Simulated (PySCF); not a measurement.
```xyz
15

O     1.4272   -1.5535    0.3515
C     1.6256   -0.3982    0.0267
O     2.8422    0.1057   -0.1647
C     0.5427    0.5426   -0.1797
C     0.4684    1.8756   -0.5362
N    -0.8280    2.2719   -0.5818
C    -1.5289    1.2044   -0.2617
N    -0.7602    0.1122   -0.0027
Si   -1.3185   -1.5324    0.4849
H     3.4713   -0.6118    0.0055
H     1.2962    2.5484   -0.7572
H    -2.6173    1.1667   -0.2013
H    -0.8606   -1.8737    1.8532
H    -2.7986   -1.3272    0.5005
H    -0.9795   -2.5472   -0.5415
```

Geometry: PBE0-D3(BJ)/def2-SVP.

The calculation used PBE0/pcSseg-1, SCF density, gas phase, non-relativistic in PySCF.

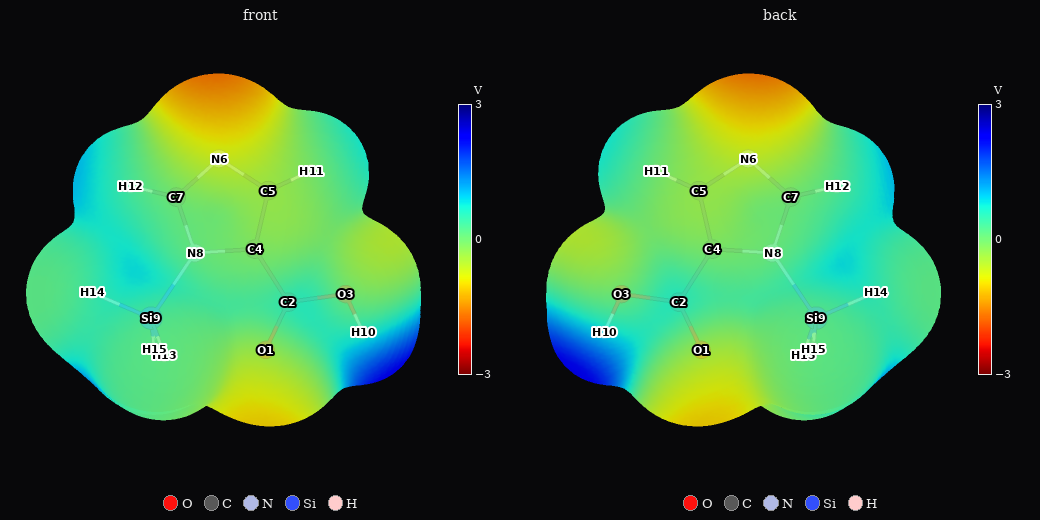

C$_{4}$H$_{6}$N$_{2}$O$_{2}$Si (SMILES O=C(O)c1cncn1[SiH3]). The electrostatic potential painted on the density surface at 0.001 e/bohr³, seen from the front and from behind; red is negative and blue positive.

Question: Where is the surface potential most negative and most positive?

Answer: The most negative region (about −1.7 V) lies over N6, the most positive (about +2.3 V) over H10. N6 is a likely acceptor of a hydrogen bond.

Question: How polar is the molecule by this calculation?

Answer: Its dipole moment is 1.81 D.

The PBE0/pcSseg-1 NMR shielding run behind this (15 atoms in its input) took 57 s (wall time) on one thread of Arm Neoverse V1, with a peak memory of 1 GiB. The host was shared with other jobs.
